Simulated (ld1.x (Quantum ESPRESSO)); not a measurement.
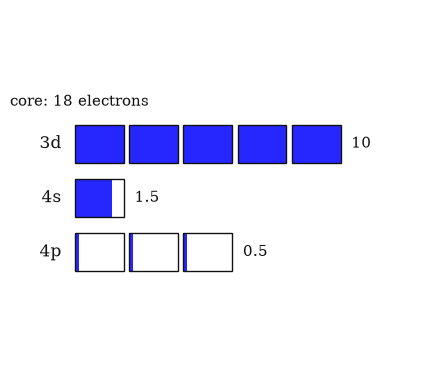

*The valence shells of the reference configuration: a box for each of the 2l + 1 orbitals, shaded by the share of the shell that is filled, with the electron count at the right.*

**Pseudopotential generation for Zn (part 1 of 2)**

- system: zinc (Zn, Z = 30), core [Ar], reference valence 3d10 4s1.5 4p0.5, valence charge 12.
- method: PAW potential, PBEsol, fully relativistic, made with ld1.x (Quantum ESPRESSO) 7.5

### Output
```
     Program LD1 v.7.5
     --------------------------- All-electron run ----------------------------

     Zn
     dirac relativistic calculation

     atomic number is 30.00
     dft =PBESOL   lsd =0 sic =0 latt =0  beta=0.20 tr2=1.0E-14
     Exchange-correlation= PBESOL
                           (   1   4  10   8   0   0   0)
     mesh =1201 r(mesh) =  99.36527 a.u. xmin = -7.00 dx = 0.01250
     1 Ry =  13.60569312 eV, c = 137.03599908

     n l j   nl                  e(Ry)          e(Ha)          e(eV)
     Spin orbit split results
     1 0 0.5 1S 1( 2.00)      -699.4033      -349.7016     -9515.8661
     2 0 0.5 2S 1( 2.00)       -85.1100       -42.5550     -1157.9810
     2 1 0.5 2P 1( 2.00)       -74.9846       -37.4923     -1020.2178
     2 1 1.5 2P 1( 4.00)       -73.2324       -36.6162      -996.3774
     3 0 0.5 3S 1( 2.00)        -9.5598        -4.7799      -130.0680
     3 1 0.5 3P 1( 2.00)        -6.3563        -3.1782       -86.4825
     3 1 1.5 3P 1( 4.00)        -6.1310        -3.0655       -83.4168
     3 2 1.5 3D 1( 4.00)        -0.8485        -0.4243       -11.5449
     3 2 2.5 3D 1( 6.00)        -0.8222        -0.4111       -11.1872
     4 0 0.5 4S 1( 1.50)        -0.4971        -0.2485        -6.7628
     4 1 0.5 4P 1( 0.17)        -0.1234        -0.0617        -1.6783
     4 1 1.5 4P 1( 0.33)        -0.1182        -0.0591        -1.6081
     Averaged results
     1 0     1S 1( 2.00)      -699.4033      -349.7016     -9515.8661
     2 0     2S 1( 2.00)       -85.1100       -42.5550     -1157.9810
     2 1     2P 1( 6.00)       -73.8165       -36.9082     -1004.3242
     3 0     3S 1( 2.00)        -9.5598        -4.7799      -130.0680
     3 1     3P 1( 6.00)        -6.2061        -3.1031       -84.4387
     3 2     3D 1(10.00)        -0.8328        -0.4164       -11.3303
     4 0     4S 1( 1.50)        -0.4971        -0.2485        -6.7628
     4 1     4P 1( 0.50)        -0.1199        -0.0600        -1.6315

     final scf error:  4.3E-15 reached in  33 iterations

     Etot =   -3589.149641 Ry,   -1794.574821 Ha,  -48832.868594 eV

     Ekin =    3655.443727 Ry,    1827.721863 Ha,   49734.845573 eV
     Encl =   -8659.744541 Ry,   -4329.872271 Ha, -117821.826749 eV
     Eh   =    1555.333071 Ry,     777.666536 Ha,   21161.384475 eV
     Exc  =    -140.181898 Ry,     -70.090949 Ha,   -1907.271892 eV

     normalization and overlap integrals

     s(1S/1S) =  1.000000  <r> =   0.0503  <r2> =    0.0034  r(max) =   0.0329
     s(2S/2S) =  1.000000  <r> =   0.2261  <r2> =    0.0604  r(max) =   0.1894
     s(2P/2P) =  1.000000  <r> =   0.1960  <r2> =    0.0472  r(max) =   0.1513
     s(2P/2P) =  1.000000  <r> =   0.1994  <r2> =    0.0487  r(max) =   0.1532
     s(3S/3S) =  1.000000  <r> =   0.6815  <r2> =    0.5372  r(max) =   0.5908
     s(3P/3P) =  1.000000  <r> =   0.7065  <r2> =    0.5903  r(max) =   0.5835
     s(3P/3P) =  1.000000  <r> =   0.7174  <r2> =    0.6087  r(max) =   0.5983
     s(3D/3D) =  1.000000  <r> =   0.9026  <r2> =    1.1037  r(max) =   0.5620
     s(3D/3D) =  1.000000  <r> =   0.9109  <r2> =    1.1264  r(max) =   0.5691
     s(4S/4S) =  1.000000  <r> =   2.5976  <r2> =    7.9077  r(max) =   2.0623
     s(4P/4P) =  1.000000  <r> =   4.0220  <r2> =   19.8781  r(max) =   2.9265
     s(4P/4P) =  1.000000  <r> =   4.1026  <r2> =   20.6877  r(max) =   2.9633

     ------------------------ End of All-electron run ------------------------

     --------------------- Generating PAW atomic setup --------------------

      Generating local potential from pseudized AE potential:
      Matching radius rcloc =   1.3500

      Local pseudo, rcloc= 1.348 Estimated cut-off energy=    13.65 Ry

      Computing core charge for nlcc:

       r > 0.65 : true rho core
      Core charge pseudized with two Bessel functions
      Integrated core pseudo-charge :   9.62

     Fully relativistic calculation: |psi|^2

     Wfc 4S LC norm =  0.99996025 SC norm =  0.00003867 missing  0.00000108
     Speed at rcutus      0.524 a.u.,  v/c =  0.003823,  (v/c)^2 =  0.00001462

     Wfc 4P LC norm =  0.99998355 SC norm =  0.00001638 missing  0.00000007
     Speed at rcutus      0.341 a.u.,  v/c =  0.002490,  (v/c)^2 =  0.00000620

     Wfc 4P LC norm =  0.99998419 SC norm =  0.00001335 missing  0.00000246
     Speed at rcutus      0.340 a.u.,  v/c =  0.002481,  (v/c)^2 =  0.00000616

     Wfc 3D LC norm =  0.99970363 SC norm =  0.00029636 missing  0.00000000
     Speed at rcutus      1.245 a.u.,  v/c =  0.009082,  (v/c)^2 =  0.00008249

     Wfc 3D LC norm =  0.99970715 SC norm =  0.00029279 missing  0.00000006
     Speed at rcutus      1.254 a.u.,  v/c =  0.009154,  (v/c)^2 =  0.00008380
      Wfc-us  4S rcutus= 2.168  Estimated cut-off energy=     9.58 Ry
      Wfc-us  4S rcutus= 2.168  Estimated cut-off energy=    14.05 Ry
      Wfc-us  4P rcutus= 3.001  Estimated cut-off energy=     8.34 Ry
      Wfc-us  4P rcutus= 3.001  Estimated cut-off energy=     8.32 Ry
      Wfc-us  4P rcutus= 3.001  Estimated cut-off energy=    13.74 Ry
      Wfc-us  4P rcutus= 3.001  Estimated cut-off energy=    13.49 Ry
      Wfc-us  3D rcutus= 1.190  Estimated cut-off energy=    81.87 Ry
      Wfc-us  3D rcutus= 1.190  Estimated cut-off energy=    81.83 Ry
      Wfc-us  3D rcutus= 1.190  Estimated cut-off energy=    87.23 Ry
      Wfc-us  3D rcutus= 1.190  Estimated cut-off energy=    86.81 Ry

     Required augmentation: BG   radius:    0.800000
     Message from routine us2paw:
     WARNING: using Bloechl style augmentation functions is not a good idea, as analytical overlap are not implemented in pwscf: use BESSEL or GAUSS instead.
     Message from routine us2paw:
     WARNING: using Bloechl style augmentation functions is not a good idea, as analytical overlap are not implemented in pwscf: use BESSEL or GAUSS instead.
     Message from routine us2paw:
     WARNING: using Bloechl style augmentation functions is not a good idea, as analytical overlap are not implemented in pwscf: use BESSEL or GAUSS instead.
     Message from routine us2paw:
     WARNING: using Bloechl style augmentation functions is not a good idea, as analytical overlap are not implemented in pwscf: use BESSEL or GAUSS instead.
     Message from routine us2paw:
     WARNING: using Bloechl style augmentation functions is not a good idea, as analytical overlap are not implemented in pwscf: use BESSEL or GAUSS instead.
     Message from routine us2paw:
     WARNING: using Bloechl style augmentation functions is not a good idea, as analytical overlap are not implemented in pwscf: use BESSEL or GAUSS instead.
     Message from routine us2paw:
     WARNING: using Bloechl style augmentation functions is not a good idea, as analytical overlap are not implemented in pwscf: use BESSEL or GAUSS instead.
     Message from routine us2paw:
     WARNING: using Bloechl style augmentation functions is not a good idea, as analytical overlap are not implemented in pwscf: use BESSEL or GAUSS instead.
     Message from routine us2paw:
     WARNING: using Bloechl style augmentation functions is not a good idea, as analytical overlap are not implemented in pwscf: use BESSEL or GAUSS instead.
     Message from routine us2paw:
     WARNING: using Bloechl style augmentation functions is not a good idea, as analytical overlap are not implemented in pwscf: use BESSEL or GAUSS instead.
     Message from routine us2paw:
     WARNING: using Bloechl style augmentation functions is not a good idea, as analytical overlap are not implemented in pwscf: use BESSEL or GAUSS instead.
     Message from routine us2paw:
     WARNING: using Bloechl style augmentation functions is not a good idea, as analytical overlap are not implemented in pwscf: use BESSEL or GAUSS instead.
     Message from routine us2paw:
     WARNING: using Bloechl style augmentation functions is not a good idea, as analytical overlap are not implemented in pwscf: use BESSEL or GAUSS instead.
     Message from routine us2paw:
     WARNING: using Bloechl style augmentation functions is not a good idea, as analytical overlap are not implemented in pwscf: use BESSEL or GAUSS instead.
     Message from routine us2paw:
     WARNING: using Bloechl style augmentation functions is not a good idea, as analytical overlap are not implemented in pwscf: use BESSEL or GAUSS instead.
     Message from routine us2paw:
     WARNING: using Bloechl style augmentation functions is not a good idea, as analytical overlap are not implemented in pwscf: use BESSEL or GAUSS instead.
     Message from routine us2paw:
     WARNING: using Bloechl style augmentation functions is not a good idea, as analytical overlap are not implemented in pwscf: use BESSEL or GAUSS instead.
     Message from routine us2paw:
     WARNING: using Bloechl style augmentation functions is not a good idea, as analytical overlap are not implemented in pwscf: use BESSEL or GAUSS instead.
     Message from routine us2paw:
     WARNING: using Bloechl style augmentation functions is not a good idea, as analytical overlap are not implemented in pwscf: use BESSEL or GAUSS instead.
     Message from routine us2paw:
     WARNING: using Bloechl style augmentation functions is not a good idea, as analytical overlap are not implemented in pwscf: use BESSEL or GAUSS instead.
     Message from routine us2paw:
     WARNING: using Bloechl style augmentation functions is not a good idea, as analytical overlap are not implemented in pwscf: use BESSEL or GAUSS instead.
     Message from routine us2paw:
     WARNING: using Bloechl style augmentation functions is not a good idea, as analytical overlap are not implemented in pwscf: use BESSEL or GAUSS instead.
     Message from routine us2paw:
     WARNING: using Bloechl style augmentation functions is not a good idea, as analytical overlap are not implemented in pwscf: use BESSEL or GAUSS instead.
     Message from routine us2paw:
     WARNING: using Bloechl style augmentation functions is not a good idea, as analytical overlap are not implemented in pwscf: use BESSEL or GAUSS instead.
     Message from routine us2paw:
     WARNING: using Bloechl style augmentation functions is not a good idea, as analytical overlap are not implemented in pwscf: use BESSEL or GAUSS instead.
     Message from routine us2paw:
     WARNING: using Bloechl style augmentation functions is not a good idea, as analytical overlap are not implemented in pwscf: use BESSEL or GAUSS instead.
     Gaussians generated with zeta:    48.345947

     Estimated PAW energy = -240.862452 Ryd

     The PAW screened D coefficients
     1.29359     1.43394     0.00000     0.00000     0.00000     0.00000
     0.00000     0.00000     0.00000     0.00000
     1.43394     1.61410     0.00000     0.00000     0.00000     0.00000
     0.00000     0.00000     0.00000     0.00000
     0.00000     0.00000     0.18988     0.00000     0.27479     0.00000
     0.00000     0.00000     0.00000     0.00000
     0.00000     0.00000     0.00000     0.18352     0.00000     0.26733
     0.00000     0.00000     0.00000     0.00000
     0.00000     0.00000     0.27479     0.00000     0.40623     0.00000
     0.00000     0.00000     0.00000     0.00000
     0.00000     0.00000     0.00000     0.26733     0.00000     0.40034
     0.00000     0.00000     0.00000     0.00000
     0.00000     0.00000     0.00000     0.00000     0.00000     0.00000
    -3.19869     0.00000    -1.80205     0.00000
     0.00000     0.00000     0.00000     0.00000     0.00000     0.00000
     0.00000    -3.16502     0.00000    -1.78956
     0.00000     0.00000     0.00000     0.00000     0.00000     0.00000
    -1.80205     0.00000    -1.01012     0.00000
     0.00000     0.00000     0.00000     0.00000     0.00000     0.00000
     0.00000    -1.78956     0.00000    -1.00712

     The PAW descreened D coefficients (US)
    -3.98398    -4.36982     0.00000     0.00000     0.00000     0.00000
     0.00000     0.00000     0.00000     0.00000
    -4.36982    -4.82752     0.00000     0.00000     0.00000     0.00000
     0.00000     0.00000     0.00000     0.00000
     0.00000     0.00000    -1.35497     0.00000    -1.83656     0.00000
     0.00000     0.00000     0.00000     0.00000
     0.00000     0.00000     0.00000    -1.35746     0.00000    -1.83405
     0.00000     0.00000     0.00000     0.00000
     0.00000     0.00000    -1.83656     0.00000    -2.64620     0.00000
     0.00000     0.00000     0.00000     0.00000
     0.00000     0.00000     0.00000    -1.83405     0.00000    -2.62718
     0.00000     0.00000     0.00000     0.00000
     0.00000     0.00000     0.00000     0.00000     0.00000     0.00000
    11.26865     0.00000     6.93191     0.00000
     0.00000     0.00000     0.00000     0.00000     0.00000     0.00000
     0.00000    11.09432     0.00000     6.82788
     0.00000     0.00000     0.00000     0.00000     0.00000     0.00000
     6.93191     0.00000     4.26442     0.00000
     0.00000     0.00000     0.00000     0.00000     0.00000     0.00000
     0.00000     6.82788     0.00000     4.19903

     ------------------- End of pseudopotential generation -------------------

     --------------------------- All-electron run ----------------------------

     Zn
     dirac relativistic calculation

     atomic number is 30.00
     dft = SLA  PW   PSX  PSC   lsd =0 sic =0 latt =0  beta=0.20 tr2=1.0E-14
     Exchange-correlation=  SLA  PW   PSX  PSC
                           (   1   4  10   8   0   0   0)
     mesh =1201 r(mesh) =  99.36527 a.u. xmin = -7.00 dx = 0.01250
     1 Ry =  13.60569312 eV, c = 137.03599908

     n l j   nl                  e(Ry)          e(Ha)          e(eV)
     Spin orbit split results
     1 0 0.5 1S 1( 2.00)      -699.4033      -349.7016     -9515.8661
     2 0 0.5 2S 1( 2.00)       -85.1100       -42.5550     -1157.9810
     2 1 0.5 2P 1( 2.00)       -74.9846       -37.4923     -1020.2178
     2 1 1.5 2P 1( 4.00)       -73.2324       -36.6162      -996.3774
     3 0 0.5 3S 1( 2.00)        -9.5598        -4.7799      -130.0680
     3 1 0.5 3P 1( 2.00)        -6.3563        -3.1782       -86.4825
     3 1 1.5 3P 1( 4.00)        -6.1310        -3.0655       -83.4168
     3 2 1.5 3D 1( 4.00)        -0.8485        -0.4243       -11.5449
     3 2 2.5 3D 1( 6.00)        -0.8222        -0.4111       -11.1872
     4 0 0.5 4S 1( 1.50)        -0.4971        -0.2485        -6.7628
     4 1 0.5 4P 1( 0.17)        -0.1234        -0.0617        -1.6783
     4 1 1.5 4P 1( 0.33)        -0.1182        -0.0591        -1.6081
     Averaged results
     1 0     1S 1( 2.00)      -699.4033      -349.7016     -9515.8661
     2 0     2S 1( 2.00)       -85.1100       -42.5550     -1157.9810
     2 1     2P 1( 6.00)       -73.8165       -36.9082     -1004.3242
     3 0     3S 1( 2.00)        -9.5598        -4.7799      -130.0680
     3 1     3P 1( 6.00)        -6.2061        -3.1031       -84.4387
     3 2     3D 1(10.00)        -0.8328        -0.4164       -11.3303
     4 0     4S 1( 1.50)        -0.4971        -0.2485        -6.7628
     4 1     4P 1( 0.50)        -0.1199        -0.0600        -1.6315

     final scf error:  4.3E-15 reached in  33 iterations

     Etot =   -3589.149641 Ry,   -1794.574821 Ha,  -48832.868594 eV

     Ekin =    3655.443727 Ry,    1827.721863 Ha,   49734.845573 eV
     Encl =   -8659.744541 Ry,   -4329.872271 Ha, -117821.826749 eV
     Eh   =    1555.333071 Ry,     777.666536 Ha,   21161.384475 eV
     Exc  =    -140.181898 Ry,     -70.090949 Ha,   -1907.271892 eV

     normalization and overlap integrals

     s(1S/1S) =  1.000000  <r> =   0.0503  <r2> =    0.0034  r(max) =   0.0329
     s(2S/2S) =  1.000000  <r> =   0.2261  <r2> =    0.0604  r(max) =   0.1894
     s(2P/2P) =  1.000000  <r> =   0.1960  <r2> =    0.0472  r(max) =   0.1513
     s(2P/2P) =  1.000000  <r> =   0.1994  <r2> =    0.0487  r(max) =   0.1532
     s(3S/3S) =  1.000000  <r> =   0.6815  <r2> =    0.5372  r(max) =   0.5908
     s(3P/3P) =  1.000000  <r> =   0.7065  <r2> =    0.5903  r(max) =   0.5835
     s(3P/3P) =  1.000000  <r> =   0.7174  <r2> =    0.6087  r(max) =   0.5983
     s(3D/3D) =  1.000000  <r> =   0.9026  <r2> =    1.1037  r(max) =   0.5620
     s(3D/3D) =  1.000000  <r> =   0.9109  <r2> =    1.1264  r(max) =   0.5691
     s(4S/4S) =  1.000000  <r> =   2.5976  <r2> =    7.9077  r(max) =   2.0623
     s(4P/4P) =  1.000000  <r> =   4.0220  <r2> =   19.8781  r(max) =   2.9265
     s(4P/4P) =  1.000000  <r> =   4.1026  <r2> =   20.6877  r(max) =   2.9633

     ------------------------ End of All-electron run ------------------------

     Computing logarithmic derivative in   3.25461
     Computing logarithmic derivative in   3.25461
     Computing the partial wave expansion
     R is outside the sphere for l=    0 j= 0.50
     R is outside the sphere for l=    0 j= 0.50
     R is outside the sphere for l=    1 j= 0.50
     R is outside the sphere for l=    1 j= 0.50
     R is outside the sphere for l=    1 j= 1.50
     R is outside the sphere for l=    1 j= 1.50
     R is outside the sphere for l=    2 j= 1.50
     R is outside the sphere for l=    2 j= 1.50
     R is outside the sphere for l=    2 j= 2.50
     R is outside the sphere for l=    2 j= 2.50

     ---------------------- Testing the pseudopotential ----------------------

     Zn
     dirac relativistic calculation

     atomic number is 30.00   valence charge is 12.00
     dft = SLA  PW   PSX  PSC   lsd =0 sic =0 latt =0  beta=0.20 tr2=1.0E-14
     mesh =1201 r(mesh) =  99.36527 xmin = -7.00 dx = 0.01250

     n l  j  nl             e AE (Ry)       e PS (Ry)    De AE-PS (Ry)
     3 2 1.5 3D   1( 4.00)       -0.84854       -0.84854        0.00000
     3 2 2.5 3D   1( 6.00)       -0.82225       -0.82226        0.00002
     1 0 0.5 4S   1( 1.50)       -0.49706       -0.49706        0.00000
     2 1 0.5 4P   1( 0.17)       -0.12335       -0.12335       -0.00000
     2 1 1.5 4P   1( 0.33)       -0.11820       -0.11820        0.00000

     eps = 5.1E-15  iter =  6

     Etot =   -3589.149641 Ry,   -1794.574821 Ha,  -48832.868594 eV
     Etotps =  -240.862495 Ry,    -120.431248 Ha,   -3277.101193 eV

     Ekin =     226.616117 Ry,     113.308058 Ha,    3083.269339 eV
     Encl =    -449.282926 Ry,    -224.641463 Ha,   -6112.805620 eV
     Ehrt =     121.986201 Ry,      60.993100 Ha,    1659.706810 eV
     Ecxc =    -140.181886 Ry,     -70.090943 Ha,   -1907.271721 eV
     (Ecc =     -21.203622 Ry,     -10.601811 Ha,    -288.489975 eV)

     ---------------------- End of pseudopotential test ----------------------
```

### Output of the test run (extracts)
```
     ---------------------- Testing the pseudopotential ----------------------

     Zn
     dirac relativistic calculation

     atomic number is 30.00   valence charge is 12.00
     dft =SLA  PW   PSX  PSC   lsd =0 sic =0 latt =0  beta=0.20 tr2=1.0E-14
     mesh =1201 r(mesh) =  99.36527 xmin = -7.00 dx = 0.01250

     n l  j  nl             e AE (Ry)       e PS (Ry)    De AE-PS (Ry)
     3 2 1.5 3D   1( 4.00)       -0.84854       -0.84854        0.00000
     3 2 2.5 3D   1( 6.00)       -0.82225       -0.82226        0.00002
     1 0 0.5 4S   1( 1.50)       -0.49706       -0.49706        0.00000
     2 1 0.5 4P   1( 0.17)       -0.12335       -0.12335       -0.00000
     2 1 1.5 4P   1( 0.33)       -0.11820       -0.11820        0.00000

     eps = 5.3E-15  iter =  6

     Etot =   -3589.149641 Ry,   -1794.574821 Ha,  -48832.868594 eV
     Etotps =  -240.862495 Ry,    -120.431248 Ha,   -3277.101193 eV

     Ekin =     226.616117 Ry,     113.308058 Ha,    3083.269339 eV
     Encl =    -449.282926 Ry,    -224.641463 Ha,   -6112.805620 eV
     Ehrt =     121.986201 Ry,      60.993100 Ha,    1659.706810 eV
     Ecxc =    -140.181886 Ry,     -70.090943 Ha,   -1907.271721 eV
     (Ecc =     -21.203622 Ry,     -10.601811 Ha,    -288.489975 eV)

     ---------------------- End of pseudopotential test ----------------------

     ---------------------- Testing the pseudopotential ----------------------

     Zn
     dirac relativistic calculation

     atomic number is 30.00   valence charge is 12.00
     dft =SLA  PW   PSX  PSC   lsd =0 sic =0 latt =0  beta=0.20 tr2=1.0E-14
     mesh =1201 r(mesh) =  99.36527 xmin = -7.00 dx = 0.01250

     n l  j  nl             e AE (Ry)       e PS (Ry)    De AE-PS (Ry)
     3 2 1.5 3D   1( 4.00)       -0.76310       -0.76039       -0.00271
     3 2 2.5 3D   1( 6.00)       -0.73687       -0.73420       -0.00267
     1 0 0.5 4S   1( 2.00)       -0.44079       -0.44196        0.00116
     2 1 0.5 4P   1( 0.00)       -0.08213       -0.08197       -0.00016
     2 1 1.5 4P   1( 0.00)       -0.07758       -0.07742       -0.00016

     eps = 3.5E-15  iter = 15

     Etot =   -3589.334292 Ry,   -1794.667146 Ha,  -48835.380896 eV
     Etotps =  -241.047412 Ry,    -120.523706 Ha,   -3279.617115 eV
     dEtot_ae =      -0.184651 Ry
     dEtot_ps =      -0.184917 Ry,   Delta E=       0.000266 Ry

     Ekin =     226.735070 Ry,     113.367535 Ha,    3084.887780 eV
     Encl =    -450.527869 Ry,    -225.263934 Ha,   -6129.743924 eV
     Ehrt =     123.000371 Ry,      61.500186 Ha,    1673.505306 eV
     Ecxc =    -140.254984 Ry,     -70.127492 Ha,   -1908.266277 eV
     (Ecc =     -21.203622 Ry,     -10.601811 Ha,    -288.489975 eV)

     ---------------------- End of pseudopotential test ----------------------
```

(Continued in part 2.) Outcome of the run: generated.

Timing: the calculation behind this took 1.9 s of wall time on one thread (processor not recorded).
